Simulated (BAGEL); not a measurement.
**B3LYP/6-31G(d) (density fitting with qzvpp-jkfit, spherical functions) run of CH2BrF (SMILES FCBr)**

Aim: the energy change on altering one bond length of CH2BrF at B3LYP/6-31G* (density fitting with qzvpp-jkfit, spherical functions), from 2 runs. 

The calculation is run with BAGEL 1.2.2.

29 further runs of the same task are left out: 4 that didn't finish, 25 set aside as unsound or not needed.

## (1) The structure to begin with

CH2BrF has 5 atoms, charge 0, and is taken as a singlet. SMILES: `FCBr`. The shape is that of a PBE0-D4/def2-TZVP optimisation.

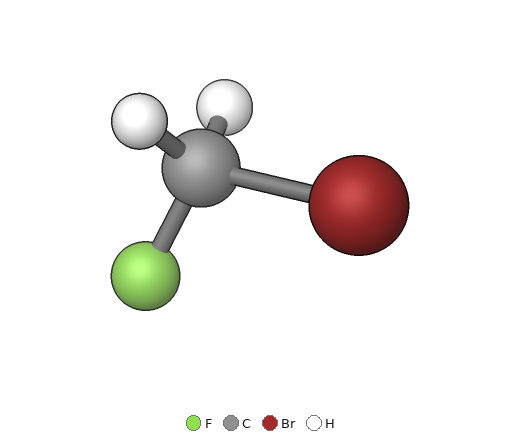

The structure, seen from a chosen angle (fluorine green, carbon grey, bromine red, hydrogen white).

## (2) A single-point energy at B3LYP/6-31G(d) (density fitting with qzvpp-jkfit, spherical functions)

Contents of dft.json:

```json
{ "bagel" : [

{
  "title" : "molecule",
  "basis" : "6-31gs.json",
  "df_basis" : "qzvpp-jkfit",
  "angstrom" : "true",
  "geometry" : [
    { "atom" : "F", "xyz" : [       0.686900,       1.170700,       0.163000 ] },
    { "atom" : "C", "xyz" : [       0.150000,      -0.066700,       0.076600 ] },
    { "atom" : "Br", "xyz" : [      -1.544900,      -0.012500,      -0.855200 ] },
    { "atom" : "H", "xyz" : [       0.807700,      -0.713600,      -0.500400 ] },
    { "atom" : "H", "xyz" : [      -0.049700,      -0.451500,       1.074600 ] }
  ]
},

{
  "title" : "ks",
  "xc_func" : "b3lyp"
},

{
  "title" : "print",
  "file" : "orbitals.molden",
  "orbitals" : "true"
}

]}
```

The basis set 6-31G* is read from a file made from the Basis Set Exchange's data (not shown).

Command:

```sh
$ BAGEL_NUM_THREADS=1 BAGEL dft.json > dft.out
```

The program printed:

```text
* using 1 threads per process

  ===============================================================
  ===============================================================

  *** Geometry ***

  { "atom" : "F", "xyz" : [      1.298053,      2.212302,      0.308025 ] },
  { "atom" : "C", "xyz" : [      0.283459,     -0.126045,      0.144753 ] },
  { "atom" : "Br", "xyz" : [     -2.919438,     -0.023622,     -1.616094 ] },
  { "atom" : "H", "xyz" : [      1.526332,     -1.348509,     -0.945619 ] },
  { "atom" : "H", "xyz" : [     -0.093919,     -0.853211,      2.030700 ] },

  Number of auxiliary basis functions:      454

  Since a DF basis is specified, we compute 2- and 3-index integrals:
    o Being stored without compression. Storage requirement is 0.015 GB

  Number of basis functions:       64
  Number of electrons      :       52

    * METHOD: MOLECULE                             0.30

  *** Kohn-Sham DFT ***

    * Removing 7784 points whose weight is below 1.00e-10
    * Grid points: 66746

  === Nuclear Repulsion ===
   165.5999501159

       - DIIS with orbital gradients will be used.

  === KS iteration (b3lyp / 6-31gs.json) ===
      0      -2585.00279496          0.27545145           0.47
      1      -2231.11281970          0.29987903           0.40
      2      -2533.45904501          0.13225934           0.30
      3      -2340.14066346          0.33898015           0.33
      4      -2530.01759611          0.34635649           0.37
      5      -2532.57457073          0.32688095           0.36
      6      -2534.35117794          0.31273572           0.30
      7      -2529.89107369          0.31476037           0.30
      8      -2582.52328100          0.19630434           0.30
      9      -2709.73986410          0.07703868           0.29
     10      -2710.76353350          0.09497944           0.34
     11      -2712.96286730          0.01536634           0.40
     12      -2712.96779096          0.01288039           0.44
     13      -2713.00581178          0.00116386           0.44
     14      -2713.00627382          0.00047217           0.39
     15      -2713.00633639          0.00004975           0.29
     16      -2713.00633709          0.00000893           0.28
     17      -2713.00633711          0.00000395           0.28
     18      -2713.00633712          0.00000100           0.29
     19      -2713.00633712          0.00000013           0.28
     20      -2713.00633712          0.00000003           0.30
     21      -2713.00633712          0.00000002           0.29
     22      -2713.00633712          0.00000000           0.28
    * SCF iteration converged.

    * Permanent dipole moment:
           (   -0.379751,     0.540075,    -0.296617) a.u.

    * METHOD: KS                                   8.09

    * METHOD: PRINT                                0.01

  ===============================================================
```

Run time: 8.7 s. Hardware: 1 thread of Intel Xeon Platinum 8259CL at 2.50GHz (Skylake/Cascade Lake), shared host; peak memory 0.25 GiB.

## (3) The distorted shape, same level

Contents of calc.json:

```json
{ "bagel": [

{
  "title": "molecule",
  "basis": "6-31gs.json",
  "df_basis": "qzvpp-jkfit",
  "angstrom": true,
  "geometry": [
    { "atom": "F", "xyz": [    0.358027,    1.494173,    0.451521 ] },
    { "atom": "C", "xyz": [   -0.178873,    0.256773,    0.365121 ] },
    { "atom": "Br", "xyz": [   -1.873773,    0.310973,   -0.566679 ] },
    { "atom": "H", "xyz": [    0.807700,   -0.713600,   -0.500400 ] },
    { "atom": "H", "xyz": [   -0.378573,   -0.128027,    1.363121 ] }
  ]
},
{ "title": "ks", "xc_func": "b3lyp" },
{ "title": "print", "file": "orbitals.molden", "orbitals": true }

]}
```

The basis set 6-31G* is read from a file made from the Basis Set Exchange's data (not shown).

Command:

```sh
$ BAGEL_NUM_THREADS=1 BAGEL calc.json > calc.out
```

The program printed:

```text
* using 1 threads per process

  ===============================================================
  ===============================================================

  *** Geometry ***

  { "atom" : "F", "xyz" : [      0.676573,      2.823578,      0.853251 ] },
  { "atom" : "C", "xyz" : [     -0.338021,      0.485231,      0.689979 ] },
  { "atom" : "Br", "xyz" : [     -3.540918,      0.587654,     -1.070868 ] },
  { "atom" : "H", "xyz" : [      1.526332,     -1.348509,     -0.945619 ] },
  { "atom" : "H", "xyz" : [     -0.715399,     -0.241936,      2.575925 ] },

  Number of auxiliary basis functions:      454

  Since a DF basis is specified, we compute 2- and 3-index integrals:
    o Being stored without compression. Storage requirement is 0.015 GB

  Number of basis functions:       64
  Number of electrons      :       52

    * METHOD: MOLECULE                             0.29

  *** Kohn-Sham DFT ***

    * Removing 7224 points whose weight is below 1.00e-10
    * Grid points: 67306

  === Nuclear Repulsion ===
   163.1174887309

       - DIIS with orbital gradients will be used.

  === KS iteration (b3lyp / 6-31gs.json) ===
      0      -2586.03196794          0.28658691           0.35
      1      -2234.23924119          0.30011061           0.38
      2      -2534.45948529          0.13203488           0.37
      3      -2340.05522233          0.33494333           0.47
      4      -2531.10758151          0.34541858           0.41
      5      -2533.81925627          0.32409395           0.39
      6      -2535.81606610          0.30864102           0.34
      7      -2529.24576663          0.32101682           0.32
      8      -2582.97269787          0.19430900           0.33
      9      -2705.70002565          0.09803135           0.33
     10      -2711.06904875          0.11141880           0.33
     11      -2712.77550058          0.03011782           0.36
     12      -2712.85157324          0.01632922           0.33
     13      -2712.93308606          0.00092707           0.31
     14      -2712.93324395          0.00069807           0.30
     15      -2712.93337547          0.00019014           0.31
     16      -2712.93339174          0.00003199           0.32
     17      -2712.93339231          0.00000537           0.31
     18      -2712.93339232          0.00000197           0.31
     19      -2712.93339232          0.00000100           0.31
     20      -2712.93339232          0.00000026           0.32
     21      -2712.93339232          0.00000003           0.33
     22      -2712.93339232          0.00000002           0.32
     23      -2712.93339232          0.00000001           0.32
    * SCF iteration converged.

    * Permanent dipole moment:
           (   -0.181534,     0.384443,    -0.353249) a.u.

    * METHOD: KS                                   8.63

    * METHOD: PRINT                                0.01

  ===============================================================
```

It took 9.3 s on 1 thread of Intel Xeon Platinum 8259CL at 2.50GHz (Skylake/Cascade Lake), shared host; peak memory 0.25 GiB.

## (4) What came out

Level: B3LYP/6-31G* (density fitting with qzvpp-jkfit, spherical functions).

| quantity | value |
| --- | --- |
| first shape: total energy | -2713.00634 Eh |
| first shape: dipole moment | 1.84 D |
| first shape: HOMO energy | -7.88 eV |
| first shape: LUMO energy | -0.24 eV |
| first shape: HOMO–LUMO gap | 7.64 eV |
| distorted shape: total energy | -2712.93339 Eh |
| distorted shape: dipole moment | 1.40 D |
| distorted shape: HOMO energy | -7.76 eV |
| distorted shape: LUMO energy | -1.25 eV |
| distorted shape: HOMO–LUMO gap | 6.51 eV |
| energy change with the C2–H4 bond stretched from 1.088 to 1.632 Å | 1.985 eV |

In words: With the C2–H4 bond stretched from 1.088 to 1.632 Å the energy rises by 1.98 eV (192 kJ/mol). The first shape isn't relaxed at this level, so the change isn't measured from a minimum.
